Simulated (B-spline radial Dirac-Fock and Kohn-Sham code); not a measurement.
Am⁵¹⁺ ([Kr] 4d8). Method: the impulse approximation on Dirac–Fock orbitals (average of configuration) (computed with a B-spline radial atomic code). Open shells are averaged over j.

Predict the main features of the following plot. Compton profiles of the subshells 1s1/2, 2s1/2, 4p3/2 and 4d5/2, per electron.

1s1/2: J(0) = 0.00706, half width 58 a.u., ⟨p⟩ = 119 a.u.; 2s1/2: J(0) = 0.0254, half width 16 a.u., ⟨p⟩ = 42.1 a.u.; 4p3/2: J(0) = 0.0665, half width 6.2 a.u., ⟨p⟩ = 12.7 a.u.; 4d5/2: J(0) = 0.0495, half width 8.9 a.u., ⟨p⟩ = 14.0 a.u. Of these the tallest at pz = 0 is 4p3/2.

The computed plot:

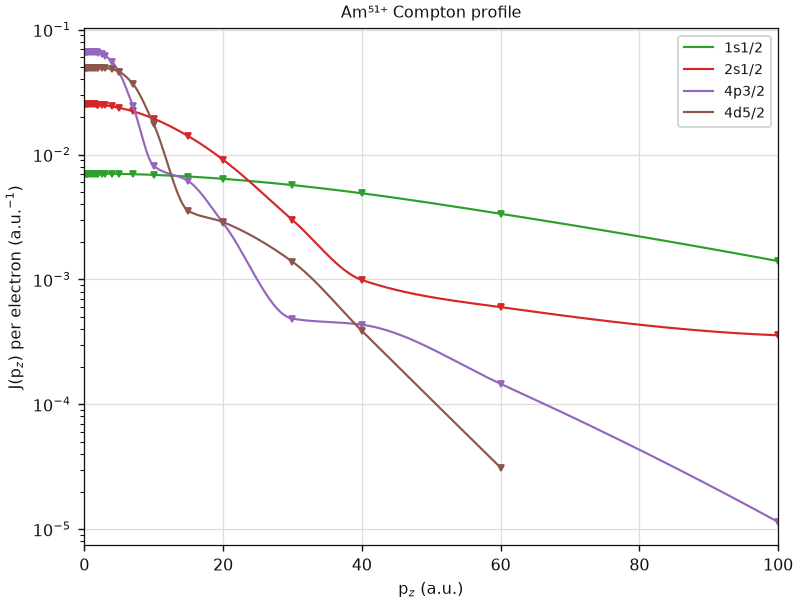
